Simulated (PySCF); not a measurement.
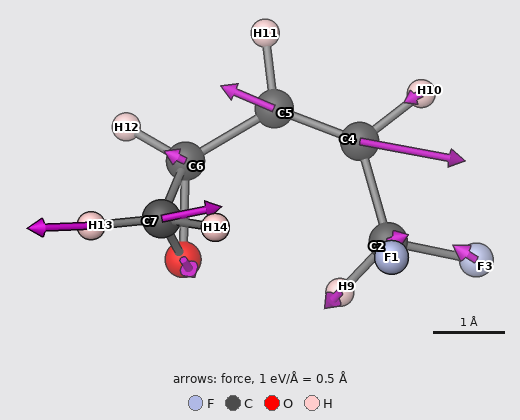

Starting geometry of C$_{5}$H$_{6}$F$_{2}$O with the computed forces as purple arrows. A ball-and-stick model, seen at a tilt.

The start comes from GFN2-xTB. Its atoms were then displaced at random by about 0.01 Å.

The calculation used PBE0-D3(BJ)/def2-SVP geometry optimisation, gas phase (PySCF). 

Q: Is this structure relaxed? If not, where do the atoms go?

A: It isn't relaxed: the largest force vector, on a C atom, is 3.11 eV/Å. The final displacements have little in common with the starting forces (cosine between the two patterns 0.19). The energy falls by 14.3 kJ/mol in 10 geometry steps. The largest move after the best rigid fit is that of an H atom, 0.15 Å. Largest moves by element: H 0.15 Å, F 0.10 Å, O 0.09 Å, C 0.06 Å. Some distances before and after: C–H 1.048 → 1.097 Å, C–C 1.304 → 1.337 Å, C–H 1.077 → 1.098 Å, C–H 1.114 → 1.095 Å. Bond angles that change, for instance: F–C–C 111.8° → 109.0°, C–C–O 121.6° → 119.4°. Cost: 82 s on 1 thread of Intel(R) Xeon(R) Platinum 8488C (shared host).
